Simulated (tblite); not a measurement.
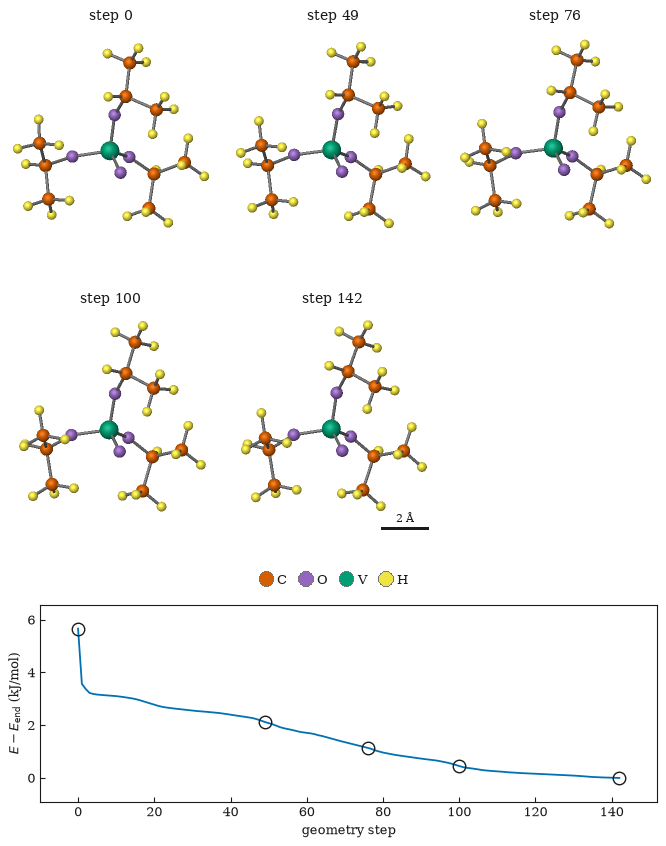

Frames of a relaxation of C9H21O4V, marked on the history of the run. The picture is a ball-and-stick view, seen at a tilt.

These are results of tblite 0.8.0, GFN2-xTB geometry optimisation, gas phase, not measurements. 

Question: What happens along the run?

Answer: Over 142 geometry steps the energy falls by 5.66 kJ/mol. The atom that moves furthest after the best rigid fit is an H atom (0.87 Å). Largest moves by element: H 0.87 Å, C 0.63 Å, O 0.24 Å, V 0.22 Å. Some distances before and after: C–V 3.456 → 3.398 Å, C–C 1.554 → 1.534 Å, C–H 1.075 → 1.090 Å, C–C 1.524 → 1.534 Å. Bond angles that change, for instance: V–O–C 145.0° → 149.4°. Among other motions, groups turn about O–V by about 20°. The run took 2.6 s on 2 threads of AMD EPYC 9R14, with other jobs on the host. From step 0 to 49: an H atom moves most (0.22 Å), energy −3.54 kJ/mol. From step 49 to 76: an H atom moves most (0.26 Å), energy −0.98 kJ/mol. From step 76 to 100: an H atom moves most (0.29 Å), energy −0.69 kJ/mol. From step 100 to 142: an H atom moves most (0.19 Å), energy −0.45 kJ/mol.

```json
{"step": "0", "E − E(0), kJ/mol": "0.00"}
{"step": "1", "E − E(0), kJ/mol": "-2.10"}
{"step": "2", "E − E(0), kJ/mol": "-2.29"}
{"step": "3", "E − E(0), kJ/mol": "-2.44"}
{"step": "4", "E − E(0), kJ/mol": "-2.48"}
{"step": "5", "E − E(0), kJ/mol": "-2.50"}
{"step": "6", "E − E(0), kJ/mol": "-2.51"}
{"step": "7", "E − E(0), kJ/mol": "-2.53"}
{"step": "8", "E − E(0), kJ/mol": "-2.54"}
{"step": "9", "E − E(0), kJ/mol": "-2.55"}
{"step": "10", "E − E(0), kJ/mol": "-2.56"}
{"step": "17", "E − E(0), kJ/mol": "-2.75"}
{"step": "24", "E − E(0), kJ/mol": "-3.01"}
{"step": "31", "E − E(0), kJ/mol": "-3.12"}
{"step": "38", "E − E(0), kJ/mol": "-3.22"}
{"step": "45", "E − E(0), kJ/mol": "-3.37"}
{"step": "52", "E − E(0), kJ/mol": "-3.68"}
{"step": "59", "E − E(0), kJ/mol": "-3.93"}
{"step": "66", "E − E(0), kJ/mol": "-4.15"}
{"step": "73", "E − E(0), kJ/mol": "-4.41"}
{"step": "79", "E − E(0), kJ/mol": "-4.66"}
{"step": "86", "E − E(0), kJ/mol": "-4.85"}
{"step": "93", "E − E(0), kJ/mol": "-4.98"}
{"step": "100", "E − E(0), kJ/mol": "-5.21"}
{"step": "107", "E − E(0), kJ/mol": "-5.38"}
{"step": "114", "E − E(0), kJ/mol": "-5.46"}
{"step": "121", "E − E(0), kJ/mol": "-5.51"}
{"step": "128", "E − E(0), kJ/mol": "-5.56"}
{"step": "135", "E − E(0), kJ/mol": "-5.63"}
{"step": "142", "E − E(0), kJ/mol": "-5.66"}
```
